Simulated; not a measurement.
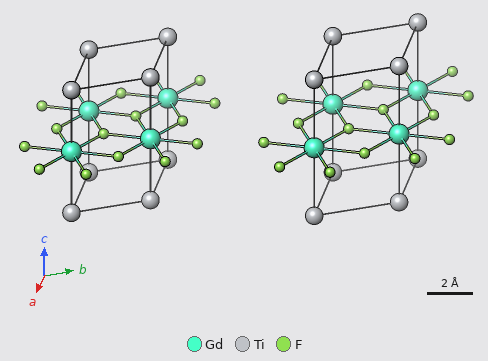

Two geometries of crystalline GdTiF2 (a generated structure, set up in P6/mmm) (coarse preliminary run), drawn at one scale. One is the start of a relaxation, the other its converged end. A ball-and-stick model of the cell of the calculation, seen from a free direction.

Theory: DFT PBE, scalar-relativistic, plane waves, PAW. Settings: plane-wave cutoff 420 eV; k-point mesh 6 × 6 × 4; occupations gaussian; smearing width 0.1 eV; collinear spin; cell and atoms relaxed; force threshold 0.04 eV/Å; at most 70 steps.

Q: Which one is relaxed?

A: The right one is the relaxed one. No atom moves by more than 0.005 Å relative to the cell. The drawn cell changes as follows: a = b 3.733 → 4.013 Å (+7.5 %), c 6.365 → 7.064 Å (+11.0 %); the volume changes by +28.2 %. Near-neighbour distances that change, for instance: Gd–Ti 3.182 → 3.532 Å, F–Gd 2.155 → 2.317 Å. The space group stays P6/mmm (No. 191). After 5 accepted moves (7 points after the start) the energy has fallen by 253 meV per atom. All forces vanish by symmetry, so only the cell relaxes. The pressure goes from 20.46 to −0.07 GPa. At 2 points the geometry stayed and the basis and grid were re-selected for the new cell (energy shift of 25.8 meV per atom at most each time).

Limits of the set-up: layers or molecules are held without a dispersion correction, so their spacing is unreliable.

The PBE cell relaxation behind this (4 atoms in its input) took 2.7 min of wall time on one thread of Intel Xeon at 2.5 GHz (Skylake/Cascade Lake), with a peak memory of 0.49 GiB. The command was `dft run input.yaml --threads 1 --pin off --max-ram 2560MiB --backend cpu --events-out ev --progress --plain --runs-dir out`. The host was shared with other jobs. The program was a development build.
